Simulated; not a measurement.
A series of calculations on GeH3ClF2

## 1. Relaxation

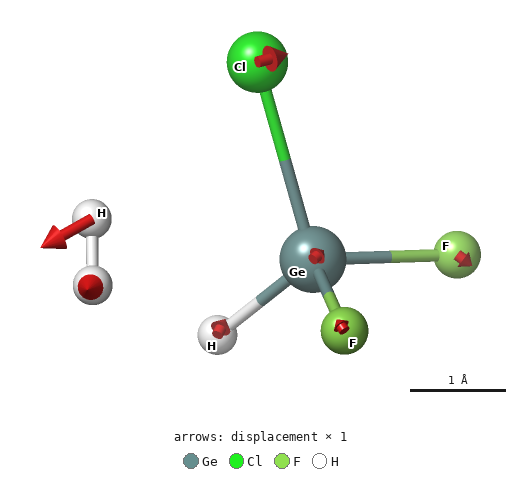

This is a relaxation of GeH3ClF2. The starting structure is drawn; red arrows show the displacements, at their true length. The two geometries are superimposed by the best rigid fit.

The picture is a ball-and-stick view, seen at a tilt.

The run was meant to prepare an end point of a later path (reaction) calculation, from a guessed geometry; whether the relaxed structure still is that end point isn't judged here.

Level of theory: RKS PBE0-D4/def2-SVP. (no spin polarisation; force threshold 0.03 eV/Å; at most 50 steps)

Which element moves most?

Answer. Hydrogen: up to 0.65 Å, against 0.40 Å for chlorine.

What happened in the run?

Answer. The atom that moves furthest after the best rigid fit is an H atom (0.65 Å). Largest moves by element: H 0.65 Å, Cl 0.40 Å, F 0.20 Å, Ge 0.19 Å. Among the contacts that change: Cl–Ge 2.187 → 2.120 Å, H–H 0.718 → 0.761 Å. After 15 geometry steps the energy has fallen by 14.6 kJ/mol. The largest force component goes from 1.5 to 0.0099 eV/Å. The forces were under the threshold at step 4 (counted from 0), but the run went on from there.

Limits of the set-up: the start holds two separate molecules, 2.6 Å apart at their closest, whose relative position is a soft coordinate.

## 2. Relaxation

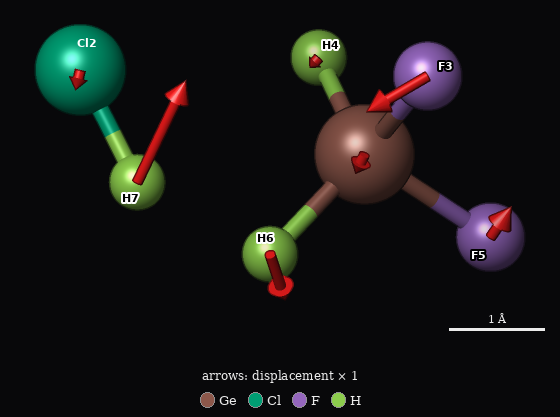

This is a relaxation of GeH3ClF2. The starting structure is drawn; red arrows show the displacements, at their true length. The two geometries are superimposed by the best rigid fit.

A ball-and-stick model, seen at a tilt.

The run was meant to prepare an end point of a later path (reaction) calculation, from a guessed geometry; whether the relaxed structure still is that end point isn't judged here.

The calculation used an electronic-structure code, RKS PBE0-D4/def2-SVP.

Input
```yaml
crystal:
  periodic: [false, false, false]
  atoms:
    - { symbol: Ge, position_ang: [-0.432275, -0.12882, -0.381577] }
    - { symbol: Cl, position_ang: [-0.386789, 1.04451, 2.831906] }
    - { symbol: F, position_ang: [1.177442, -0.632694, -0.016426] }
    - { symbol: H, position_ang: [-0.449271, 1.372353, -0.64857] }
    - { symbol: F, position_ang: [-0.82863, -0.946546, -1.852394] }
    - { symbol: H, position_ang: [-1.354074, -0.708293, 0.713672] }
    - { symbol: H, position_ang: [-0.916203, -0.10661, 2.424989] }
basis:
  gaussian: { orbitals: def2-SVP }
hamiltonian:
  xc: pbe0
  dispersion: d4
relax:
  f_tol: 0.03
  max_steps: 50
```

Command:
```bash
dft run input.yaml --threads 2 --pin off --max-ram 3072MiB --backend cpu --events-out ev --progress --plain --runs-dir out
```

Describe the change and its energy.

Answer. H7 moves most after the best rigid fit: 1.27 Å. By element the largest moves are H 1.27 Å, F 0.77 Å, Ge 0.26 Å, Cl 0.22 Å. Among the contacts that change: Cl2–H7 1.331 → 1.296 Å, Ge1–F3 1.726 → 1.750 Å, Ge1–H6 1.544 → 1.524 Å. Among the angles between lasting bonds that change: H4–Ge1–H6 119.1° → 121.3°. After 15 accepted moves (16 points after the start) the energy has fallen by 27.4 kJ/mol. Largest force component: 1.1 eV/Å at the start, 0.022 eV/Å at the end. The line search rejected the trial step at point 5 of the run, counted from 0.

## 3. Path

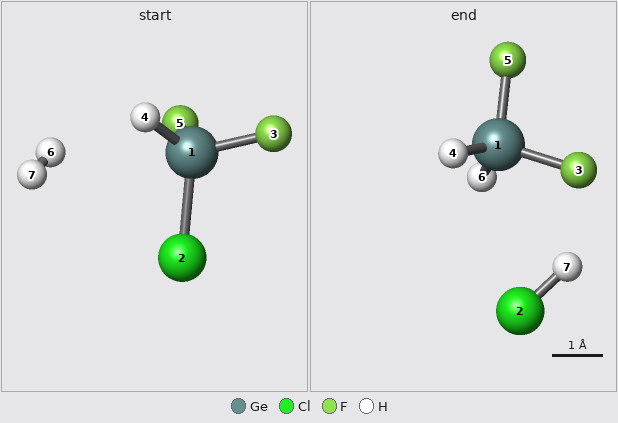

The two relaxed end points of a path for GeH3ClF2, made up at the start of GeHClF2 and H$_{2}$. Style: ball-and-stick. Shown at a tilt.

Method: RKS PBE0-D4/def2-SVP.

Settings: 7 movable images; climbing image; force threshold 0.03 eV/Å; iteration limit 60.

Start:
```xyz
7

Ge    0.3836    0.0757    0.0753
Cl    0.7740   -0.0478    2.1554
F     1.8790   -0.1040   -0.7531
H    -0.3112    1.3569   -0.3569
F    -0.5426   -1.3007   -0.3805
H    -2.6662   -0.3192    0.9047
H    -2.7065    0.2330    1.4266
```

End:
```xyz
7

Ge   -0.7082   -0.1296   -0.3878
Cl   -0.4605    0.9192    2.8704
F     0.6013   -0.7973    0.5616
H    -0.4341    1.3578   -0.5787
F    -0.5127   -0.9006   -1.9232
H    -2.0189   -0.6230    0.2139
H     0.3433    0.0674    2.3154
```

> Predict the minimum-energy path and its barrier.

The highest point, image 4, lies 2.01 eV above the start and 1.71 eV above the end; the end is at +0.30 eV relative to the start. Breaking: Ge1–Cl2 (2.12 → 2.47 at the top → 3.43 Å), H6–H7 (0.76 → 0.95 at the top → 3.24 Å). Forming: Cl2–H7 (3.57 → 1.67 at the top → 1.30 Å), Ge1–H6 (3.19 → 1.76 at the top → 1.52 Å). The band is converged. At the top, the vibrational analysis gives one imaginary mode (978i cm⁻¹), as a transition state must have.

Energies of the converged images:

```
image  path (Å)  E (eV)
    0      0.00   0.000
    1      1.18   0.003
    2      2.35   0.042
    3      3.52   0.581
    4      4.69   2.013
    5      5.55   0.744
    6      6.40   0.483
    7      7.26   0.400
    8      8.11   0.301
```

The geometry at the top of the path:

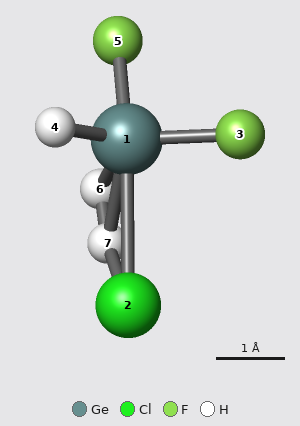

Limits of the set-up: the start holds two separate molecules, 2.7 Å apart at their closest, whose relative position is a soft coordinate.

The run took 7.3 min on 2 threads of Arm Neoverse V1 (shared host), peak memory 0.23 GiB.
